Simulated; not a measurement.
**SnGeTe2: how the settings move a single-point run**

How sensitive is a single-point run of SnGeTe2 to its settings? A reference run comes first, then six runs with altered input. The cell is built on a prototype (ordering on rocksalt) and needn't be the phase found in nature.

Computed with an electronic-structure code (reference: DFT, r2SCAN, plane waves, PAW, unless a step's input says otherwise).

1 further run of the same task is left out (it didn't finish). Runs told in other sessions of the task aren't counted.

### Step 1. The starting structure

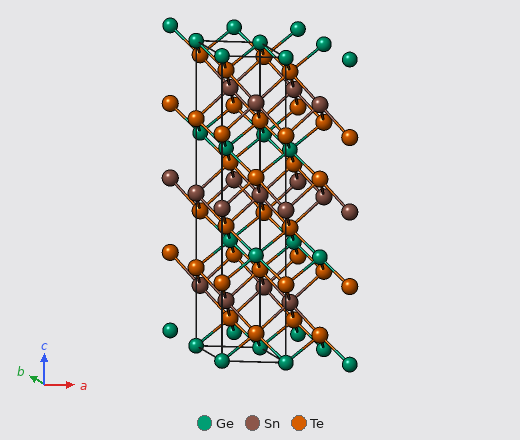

Start, viewed slightly off an axis; germanium teal, tin brown, tellurium orange. 2×2×1 cells are drawn. Atoms on the faces are drawn again on the opposite ones. The cell drawn here is the conventional one.

Structure file:

```
CELL_PARAMETERS angstrom
2.18097 1.25918 7.14793
-2.18097 1.25918 7.14793
0.00000 -2.51836 7.14793
ATOMIC_POSITIONS crystal
Ge 0.00000 0.00000 0.00000
Sn 0.50000 0.50000 0.50000
Te 0.25579 0.25579 0.25579
Te 0.74421 0.74421 0.74421
```

### Step 2. Reference

File input.yaml:

```yaml
crystal:
  lattice:
    - [2.1809661068, 1.2591813688, 7.1479258323]
    - [-2.1809661068, 1.2591813688, 7.1479258323]
    - [0.0, -2.5183627377, 7.1479258323]
  atoms:
    - { symbol: Ge, position: [1.0, 0.0, 0.0] }
    - { symbol: Sn, position: [0.5, 0.5, 0.5] }
    - { symbol: Te, position: [0.2557924929, 0.2557924929, 0.2557924929] }
    - { symbol: Te, position: [0.7442075071, 0.7442075071, 0.7442075071] }
kpoints:
  mp_grid: { grid: [6, 6, 6] }
hamiltonian:
  xc: r2scan
scf:
  occupations: { method: fixed }
  n_extra_bands: 5
output:
  forces: true
  stress: true
  eigenvalues: true
```

Command:

```bash
$ dft run input.yaml --threads 4 --pin off --max-ram 3686MiB --backend cpu --events-out ev --progress --plain --runs-dir out
```

Excerpt of the output:

```text
[...]
Basis set: ecut = 500 eV, 2961 PW (Γ), FFT grids on a1−a3, a2−a3, a3, exchange–correlation on 128×128×240 points (64 copies of the dense FFT grid, shifted against one another)
[...]
k-points: 32 of 216
[...]
SCF iter   1: F=—  HF=-24331.652090 eV  |F-HF|=—  |Δ(HF+E_count)|=         —  Δρ=3.78e-3  dr2=1.19e-2  dr2_τ=1.22e-3  ethr=1.77e-3  ⟨swp⟩=5.0  Hψ=3879  notcnv=0  defer=86
preconditioner: auto → Resta (q_TF=auto, 2.438 Å⁻¹)  ε∞=4.5  [insulator: Δε(μ)=0.245 eV  Ē_g=8.228 eV  n_scr=28 (ndim 8)  ℏωp=15.3 eV  f_vac=0.008  ε∞_Penn≈4.5]
SCF iter   2: F=—  HF=-24331.669989 eV  |F-HF|=—  |Δ(HF+E_count)|=   1.79e-2  Δρ=1.73e-3  dr2=4.00e-3  dr2_τ=5.47e-5  ethr=1.99e-5  ⟨swp⟩=2.5  Hψ=2107  notcnv=0  defer=96
[...]
SCF iter   6: F=—  HF=-24331.670544 eV  |F-HF|=—  |Δ(HF+E_count)|=   5.72e-7  Δρ=1.19e-5  dr2=2.56e-7  dr2_τ=4.83e-9  ethr=4.16e-9  ⟨swp⟩=2.0  Hψ=1728  notcnv=0  defer=53
SCF iter   7: F=-24331.670544 eV  HF=-24331.670544 eV  |F-HF|=6.38e-9  |Δ(HF+E_count)|=   2.24e-8  Δρ=3.62e-6  dr2=2.18e-8  dr2_τ=1.85e-10  ethr=1.67e-10  ⟨swp⟩=11.3  Hψ=5673  notcnv=0
[...]
SCF converged after 7 iterations
Free energy (F): -24331.670544 eV
[...]
E sigma→0 (E₀):  -24331.670544 eV
Fermi energy:    9.368371 eV
[...]
  P = ⅓ Tr σ = -0.0052 GPa (-0.052 kbar)
[...]
```

It took 9.6 s on 4 threads of Arm Neoverse N1, shared host; peak memory 0.76 GiB.

### Step 3. Changed: mixing.beta 0.05

Changes to input.yaml since step 2:

```diff
@@ -17,2 +17,4 @@
   n_extra_bands: 5
+  mixing: { beta: 0.05 }
+  max_iter: 94
 output:
```

Command:

```bash
$ dft run input.yaml --threads 4 --pin off --max-ram 3686MiB --backend cpu --events-out ev --progress --plain --runs-dir out
```

Output (excerpt; [...] marks lines left out):

```text
Warning: RAYON_NUM_THREADS=4 ignored (pool sized by the plan → 4); use --threads N
[...]
scf.n_extra_bands = 5 over 30 filled bands (N_el = 60.0): the run solves 35 bands
[...]
Pseudopotentials: kind: paw
Pseudopotential: Ge, paw, valence charge 14, recommended cutoff 500 eV (meta_gga), Ge.paw
Pseudopotential: Sn, paw, valence charge 14, recommended cutoff 500 eV (meta_gga), Sn.paw
Pseudopotential: Te, paw, valence charge 16, recommended cutoff 500 eV (meta_gga), Te.paw
Functional definition: r2SCAN
[...]
Crystal: 4 atoms, lattice volume = 117.779 Å³
Basis set: ecut = 500 eV, 2961 PW (Γ), FFT grids on a1−a3, a2−a3, a3, exchange–correlation on 128×128×240 points (64 copies of the dense FFT grid, shifted against one another)
Bands: 35, of which v1, the nominal top of the filled ones, is band 30 counted from 1 (29 counted from 0)
Symmetry: 12 space group operations
Space group: R-3m (ITA 166), of the structure as read, at distance tolerance 4.9e-5 Å
k-points: 32 of 216
[...]
SCF iter   1: F=—  HF=-24331.652090 eV  |F-HF|=—  |Δ(HF+E_count)|=         —  Δρ=3.78e-3  dr2=1.19e-2  dr2_τ=1.22e-3  ethr=1.77e-3  ⟨swp⟩=5.0  Hψ=3879  notcnv=0  defer=86
[...]
SCF iter   8: F=-24331.670544 eV  HF=-24331.670544 eV  |F-HF|=2.28e-8  |Δ(HF+E_count)|=   4.55e-8  Δρ=7.68e-6  dr2=7.90e-8  dr2_τ=9.71e-10  ethr=1.67e-10  ⟨swp⟩=10.8  Hψ=5491  notcnv=0
[...]
SCF converged after 8 iterations
Free energy (F): -24331.670544 eV
[...]
E sigma→0 (E₀):  -24331.670544 eV
Fermi energy:    9.368375 eV
[...]
--- Forces (eV/Å), atoms counted from 1 ---
  atom   1  Ge    -0.00000000     0.00000000    -0.00000000
  atom   2  Sn     0.00000000    -0.00000000     0.00000000
  atom   3  Te     0.00000000    -0.00000000     0.00114224
  atom   4  Te     0.00000000     0.00000000    -0.00114224
[...]
--- Stress (GPa, compression-positive) ---
       -0.002889       0.000000      -0.000000
        0.000000      -0.002889       0.000000
        0.000000       0.000000      -0.008577
  P = ⅓ Tr σ = -0.0048 GPa (-0.048 kbar)
--- Band table (eV; the first three rows and the last of 32) ---
[...]
```

It took 10 s on 4 threads of Arm Neoverse N1, shared host; peak memory 0.76 GiB.

With the changed mixing the energy agrees within 0.5 meV/atom. Cost: 8 SCF cycles against 7.

### Step 4. Changed: pseudopotentials.kind nc

Changes to input.yaml since step 2:

```diff
@@ -14,2 +14,3 @@
   xc: r2scan
+  pseudopotentials: { kind: nc }
 scf:
```

Command:

```bash
$ dft run input.yaml --threads 4 --pin off --max-ram 3686MiB --backend cpu --events-out ev --progress --plain --runs-dir out
```

Output (excerpt; [...] marks lines left out):

```text
Warning: RAYON_NUM_THREADS=4 ignored (pool sized by the plan → 4); use --threads N
[...]
scf.n_extra_bands = 5 over 30 filled bands (N_el = 60.0): the run solves 35 bands
[...]
Pseudopotentials: kind: nc
Pseudopotential: Ge, nc, valence charge 14, recommended cutoff 1230 eV (normal), Ge.nc.paw
Pseudopotential: Sn, nc, valence charge 14, recommended cutoff 1220 eV (normal), Sn.nc.paw
Pseudopotential: Te, nc, valence charge 16, recommended cutoff 1230 eV (normal), Te.nc.paw
Functional definition: r2SCAN
[...]
Crystal: 4 atoms, lattice volume = 117.779 Å³
Basis set: ecut = 1230 eV, 11519 PW (Γ), FFT grids on a1−a3, a2−a3, a3, exchange–correlation on 200×200×360 points (64 copies of the dense FFT grid, shifted against one another)
Bands: 35, of which v1, the nominal top of the filled ones, is band 30 counted from 1 (29 counted from 0)
Symmetry: 12 space group operations
[...]
k-points: 32 of 216
[...]
SCF iter   1: F=—  HF=-10307.553425 eV  |F-HF|=—  |Δ(HF+E_count)|=         —  Δρ=1.20e-2  dr2=1.70e-1  dr2_τ=2.21e-2  ethr=2.83e-4  ⟨swp⟩=2.9  Hψ=7406  notcnv=0  defer=92
[...]
SCF iter   7: F=-10307.634583 eV  HF=-10307.634583 eV  |F-HF|=1.39e-8  |Δ(HF+E_count)|=   3.87e-7  Δρ=7.59e-6  dr2=3.67e-8  dr2_τ=4.97e-8  ethr=1.67e-10  ⟨swp⟩=25.0  Hψ=11604  notcnv=0
[...]
SCF converged after 7 iterations
Free energy (F): -10307.634583 eV
[...]
E sigma→0 (E₀):  -10307.634583 eV
Fermi energy:    9.601260 eV
[...]
--- Forces (eV/Å), atoms counted from 1 ---
  atom   1  Ge     0.00000000     0.00000000     0.00000000
  atom   2  Sn    -0.00000000     0.00000000    -0.00000000
  atom   3  Te    -0.00000000    -0.00000000     0.00123123
  atom   4  Te    -0.00000000     0.00000000    -0.00123123
[...]
--- Stress (GPa, compression-positive) ---
       -0.009932       0.000000       0.000000
        0.000000      -0.009932       0.000000
       -0.000000       0.000000      -0.014961
  P = ⅓ Tr σ = -0.0116 GPa (-0.116 kbar)
--- Band table (eV; the first three rows and the last of 32) ---
[...]
```

Run time: 47 s. Hardware: 4 threads of Arm Neoverse N1, shared host; peak memory 1.8 GiB.

A change of potentials puts the total energy on another scale; pressure, gap, moments and forces, where computed, barely move. The two sets of potentials agree on what can be compared. Cost: 47 s against 9.6 s.

### Step 5. Changed: occupations.method methfessel_paxton, occupations.width 0.001

Changes to input.yaml since step 2:

```diff
@@ -15,3 +15,3 @@
 scf:
-  occupations: { method: fixed }
+  occupations: { method: methfessel_paxton, width: 0.001 }
   n_extra_bands: 5
```

Command:

```bash
$ dft run input.yaml --threads 4 --pin off --max-ram 3686MiB --backend cpu --events-out ev --progress --plain --runs-dir out
```

Output (excerpt; [...] marks lines left out):

```text
Warning: RAYON_NUM_THREADS=4 ignored (pool sized by the plan → 4); use --threads N
[...]
scf.n_extra_bands = 5 over 30 filled bands (N_el = 60.0): the run solves 35 bands
[...]
Pseudopotentials: kind: paw
Pseudopotential: Ge, paw, valence charge 14, recommended cutoff 500 eV (meta_gga), Ge.paw
Pseudopotential: Sn, paw, valence charge 14, recommended cutoff 500 eV (meta_gga), Sn.paw
Pseudopotential: Te, paw, valence charge 16, recommended cutoff 500 eV (meta_gga), Te.paw
Functional definition: r2SCAN
[...]
Crystal: 4 atoms, lattice volume = 117.779 Å³
Basis set: ecut = 500 eV, 2961 PW (Γ), FFT grids on a1−a3, a2−a3, a3, exchange–correlation on 128×128×240 points (64 copies of the dense FFT grid, shifted against one another)
Bands: 35, of which v1, the nominal top of the filled ones, is band 30 counted from 1 (29 counted from 0)
Symmetry: 12 space group operations
[...]
Free energy (F): -24331.670544 eV
[...]
E sigma→0 (E₀):  -24331.670544 eV
Fermi energy:    9.492820 eV
Step filling:    the computed levels leave a gap of 0.2489 eV = 248.9 smearing widths at the electron count; against every level under it full and every level over it empty, smearing changes F+E_penalty+E_count by +0.00e0 meV and its σ→0 estimate by +0.00e0 meV
[...]
--- Forces (eV/Å), atoms counted from 1 ---
  atom   1  Ge     0.00000000    -0.00000000    -0.00000000
  atom   2  Sn    -0.00000000    -0.00000000     0.00000000
  atom   3  Te     0.00000000    -0.00000000     0.00112715
  atom   4  Te     0.00000000     0.00000000    -0.00112715
[...]
--- Stress (GPa, compression-positive) ---
       -0.003282       0.000000       0.000000
        0.000000      -0.003282       0.000000
        0.000000       0.000000      -0.008969
  P = ⅓ Tr σ = -0.0052 GPa (-0.052 kbar)
--- Band table (eV; the first three rows and the last of 32) ---
[...]
```

Run time: 10 s. Hardware: 4 threads of Arm Neoverse N1, shared host; peak memory 0.76 GiB.

The changed input (smearing) leaves the energy the same to the digits printed.

### Step 6. Changed: ecutwfc 350

Changes to input.yaml since step 2:

```diff
@@ -21 +21,3 @@
   eigenvalues: true
+basis:
+  ecutwfc: 350
```

Command:

```bash
$ dft run input.yaml --threads 4 --pin off --max-ram 3686MiB --backend cpu --events-out ev --progress --plain --runs-dir out
```

Output (excerpt; [...] marks lines left out):

```text
Warning: basis.ecutwfc = 350 eV is below the records' recommended 500 eV, and the density's cutoff is lower with it unless basis.ecutrho_ratio is high enough to keep the records' density cutoff: compare with a run at a higher cutoff
Warning: RAYON_NUM_THREADS=4 ignored (pool sized by the plan → 4); use --threads N
[...]
scf.n_extra_bands = 5 over 30 filled bands (N_el = 60.0): the run solves 35 bands
[...]
Pseudopotentials: kind: paw
Pseudopotential: Ge, paw, valence charge 14, recommended cutoff 500 eV (meta_gga), Ge.paw
Pseudopotential: Sn, paw, valence charge 14, recommended cutoff 500 eV (meta_gga), Sn.paw
Pseudopotential: Te, paw, valence charge 16, recommended cutoff 500 eV (meta_gga), Te.paw
Functional definition: r2SCAN
[...]
Crystal: 4 atoms, lattice volume = 117.779 Å³
Basis set: ecut = 350 eV, 1767 PW (Γ), FFT grids on a1−a3, a2−a3, a3, exchange–correlation on 108×108×192 points (64 copies of the dense FFT grid, shifted against one another)
[...]
Symmetry: 12 space group operations
Space group: R-3m (ITA 166), of the structure as read, at distance tolerance 4.9e-5 Å
k-points: 32 of 216
[...]
SCF iter   1: F=—  HF=-24331.628685 eV  |F-HF|=—  |Δ(HF+E_count)|=         —  Δρ=3.85e-3  dr2=1.20e-2  dr2_τ=1.17e-3  ethr=1.77e-3  ⟨swp⟩=5.0  Hψ=3847  notcnv=0  defer=82
[...]
SCF iter   7: F=-24331.648034 eV  HF=-24331.648034 eV  |F-HF|=5.65e-9  |Δ(HF+E_count)|=   2.67e-8  Δρ=3.62e-6  dr2=2.10e-8  dr2_τ=2.01e-10  ethr=1.67e-10  ⟨swp⟩=10.6  Hψ=5386  notcnv=0
[...]
SCF converged after 7 iterations
Free energy (F): -24331.648034 eV
[...]
E sigma→0 (E₀):  -24331.648034 eV
Fermi energy:    9.369266 eV
[...]
--- Forces (eV/Å), atoms counted from 1 ---
  atom   1  Ge     0.00000000    -0.00000000    -0.00000000
  atom   2  Sn     0.00000000     0.00000000     0.00000000
  atom   3  Te     0.00000000    -0.00000000     0.00287607
  atom   4  Te     0.00000000     0.00000000    -0.00287607
[...]
--- Stress (GPa, compression-positive) ---
       -0.009600       0.000000       0.000000
        0.000000      -0.009600       0.000000
        0.000000       0.000000      -0.011513
  P = ⅓ Tr σ = -0.0102 GPa (-0.102 kbar)
--- Band table (eV; the first three rows and the last of 32) ---
[...]
```

It took 5.6 s on 4 threads of Arm Neoverse N1, shared host; peak memory 0.58 GiB.

Changing the cutoff moves the energy by +5.6 meV/atom. The lower cutoff gives the higher energy: the smaller basis describes the state less well. The log warns that the cutoff is under what these potentials recommend, so the shift is basis error. Cost: 5.6 s against 9.6 s.

### Step 7. Changed: ecutrho_ratio 8

Changes to input.yaml since step 2:

```diff
@@ -17,2 +17,3 @@
   n_extra_bands: 5
+  max_iter: 80
 output:
@@ -21 +22,3 @@
   eigenvalues: true
+basis:
+  ecutrho_ratio: 8
```

Command:

```bash
$ dft run input.yaml --threads 4 --pin off --max-ram 3686MiB --backend cpu --events-out ev --progress --plain --runs-dir out
```

Output (excerpt; [...] marks lines left out):

```text
Warning: RAYON_NUM_THREADS=4 ignored (pool sized by the plan → 4); use --threads N
[...]
scf.n_extra_bands = 5 over 30 filled bands (N_el = 60.0): the run solves 35 bands
[...]
Pseudopotentials: kind: paw
Pseudopotential: Ge, paw, valence charge 14, recommended cutoff 500 eV (meta_gga), Ge.paw
Pseudopotential: Sn, paw, valence charge 14, recommended cutoff 500 eV (meta_gga), Sn.paw
Pseudopotential: Te, paw, valence charge 16, recommended cutoff 500 eV (meta_gga), Te.paw
Functional definition: r2SCAN
[...]
Crystal: 4 atoms, lattice volume = 117.779 Å³
Basis set: ecut = 500 eV, 2961 PW (Γ), FFT grids on a1−a3, a2−a3, a3, exchange–correlation on 180×180×320 points (64 copies of the dense FFT grid, shifted against one another)
Bands: 35, of which v1, the nominal top of the filled ones, is band 30 counted from 1 (29 counted from 0)
Symmetry: 12 space group operations
[...]
k-points: 32 of 216
[...]
SCF iter   1: F=—  HF=-24331.652269 eV  |F-HF|=—  |Δ(HF+E_count)|=         —  Δρ=3.78e-3  dr2=1.19e-2  dr2_τ=1.22e-3  ethr=1.77e-3  ⟨swp⟩=5.0  Hψ=3879  notcnv=0  defer=86
[...]
SCF iter   7: F=-24331.670676 eV  HF=-24331.670676 eV  |F-HF|=6.31e-9  |Δ(HF+E_count)|=   2.20e-8  Δρ=3.63e-6  dr2=2.19e-8  dr2_τ=1.86e-10  ethr=1.67e-10  ⟨swp⟩=11.2  Hψ=5665  notcnv=0
[...]
SCF converged after 7 iterations
Free energy (F): -24331.670676 eV
[...]
E sigma→0 (E₀):  -24331.670676 eV
Fermi energy:    9.368378 eV
[...]
--- Forces (eV/Å), atoms counted from 1 ---
  atom   1  Ge     0.00000000    -0.00000000     0.00000000
  atom   2  Sn    -0.00000000    -0.00000000    -0.00000000
  atom   3  Te     0.00000000    -0.00000000     0.00112881
  atom   4  Te     0.00000000     0.00000000    -0.00112881
[...]
--- Stress (GPa, compression-positive) ---
       -0.003254       0.000000       0.000000
        0.000000      -0.003254       0.000000
        0.000000       0.000000      -0.008941
  P = ⅓ Tr σ = -0.0051 GPa (-0.051 kbar)
--- Band table (eV; the first three rows and the last of 32) ---
[...]
```

It took 11 s on 4 threads of Arm Neoverse N1, shared host; peak memory 1.3 GiB.

Changing the numerical grids hardly moves the energy: 0.0 meV/atom.

### Step 8. Changing settings: mixing.ndim 2

Changes to input.yaml since step 2:

```diff
@@ -17,2 +17,4 @@
   n_extra_bands: 5
+  mixing: { ndim: 2 }
+  max_iter: 60
 output:
```

Command:

```bash
$ dft run input.yaml --threads 4 --pin off --max-ram 3686MiB --backend cpu --events-out ev --progress --plain --runs-dir out
```

Output (excerpt; [...] marks lines left out):

```text
Warning: RAYON_NUM_THREADS=4 ignored (pool sized by the plan → 4); use --threads N
[...]
scf.n_extra_bands = 5 over 30 filled bands (N_el = 60.0): the run solves 35 bands
[...]
Pseudopotentials: kind: paw
Pseudopotential: Ge, paw, valence charge 14, recommended cutoff 500 eV (meta_gga), Ge.paw
Pseudopotential: Sn, paw, valence charge 14, recommended cutoff 500 eV (meta_gga), Sn.paw
Pseudopotential: Te, paw, valence charge 16, recommended cutoff 500 eV (meta_gga), Te.paw
Functional definition: r2SCAN
[...]
Crystal: 4 atoms, lattice volume = 117.779 Å³
Basis set: ecut = 500 eV, 2961 PW (Γ), FFT grids on a1−a3, a2−a3, a3, exchange–correlation on 128×128×240 points (64 copies of the dense FFT grid, shifted against one another)
Bands: 35, of which v1, the nominal top of the filled ones, is band 30 counted from 1 (29 counted from 0)
Symmetry: 12 space group operations
[...]
k-points: 32 of 216
[...]
SCF iter   1: F=—  HF=-24331.652090 eV  |F-HF|=—  |Δ(HF+E_count)|=         —  Δρ=3.78e-3  dr2=1.19e-2  dr2_τ=1.22e-3  ethr=1.77e-3  ⟨swp⟩=5.0  Hψ=3879  notcnv=0  defer=86
[...]
SCF iter   9: F=-24331.670544 eV  HF=-24331.670544 eV  |F-HF|=2.61e-8  |Δ(HF+E_count)|=   1.12e-7  Δρ=5.32e-6  dr2=4.25e-8  dr2_τ=5.42e-10  ethr=1.67e-10  ⟨swp⟩=11.3  Hψ=5728  notcnv=0
[...]
SCF converged after 9 iterations
Free energy (F): -24331.670544 eV
[...]
E sigma→0 (E₀):  -24331.670544 eV
Fermi energy:    9.368355 eV
[...]
--- Forces (eV/Å), atoms counted from 1 ---
  atom   1  Ge    -0.00000000     0.00000000    -0.00000000
  atom   2  Sn    -0.00000000     0.00000000     0.00000000
  atom   3  Te     0.00000000    -0.00000000     0.00115648
  atom   4  Te     0.00000000     0.00000000    -0.00115648
[...]
--- Stress (GPa, compression-positive) ---
       -0.003355       0.000000       0.000000
       -0.000000      -0.003355       0.000000
        0.000000       0.000000      -0.009019
  P = ⅓ Tr σ = -0.0052 GPa (-0.052 kbar)
--- Band table (eV; the first three rows and the last of 32) ---
[...]
```

Run time: 11 s. Hardware: 4 threads of Arm Neoverse N1, shared host; peak memory 0.75 GiB.

The changed mixing doesn't alter the result here (within 0.5 meV/atom). Cost: 9 SCF cycles against 7.

### Step 9. Side by side

```tsv
run	ending	energy change	pressure (GPa)	gap (eV)	force (eV/Å)	cycles	time
reference	converged	0	0.0	0.25	0.00	7	9.6 s
1: mixing.beta 0.05	converged	0.0 meV/atom	0.0	0.25	0.00	8	10 s
2: pseudopotentials.kind nc	converged	not comparable	0.0	0.25	0.00	7	47 s
3: occupations.method methfessel_paxton, occupations.width 0.001	converged	0.0 meV/atom (σ→0)	0.0	0.25	0.00	7	10 s
4: ecutwfc 350	converged	+5.6 meV/atom	0.0	0.25	0.00	7	5.6 s
5: ecutrho_ratio 8	converged	0.0 meV/atom	0.0	0.25	0.00	7	11 s
6: mixing.ndim 2	converged	0.0 meV/atom	0.0	0.25	0.00	9	11 s
```

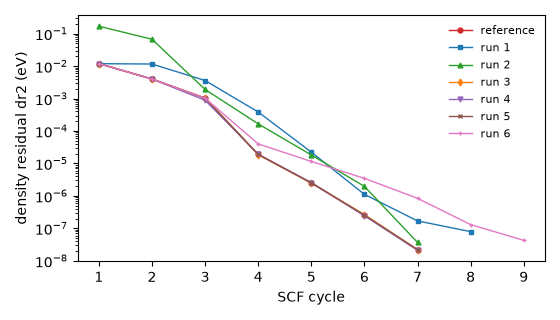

Residual by cycle in the longest SCF loop of each run; runs are numbered as in the table.

**Reading.** Run 4 ran under the cutoff that the potentials recommend, as the log warns, so basis error is mixed into its values. Of the variants the dearest is «pseudopotentials.kind nc» (47 s), the cheapest «ecutwfc 350» (5.6 s), on a shared host. The gap of the reference lacks spin-orbit coupling, though the cell holds Te.
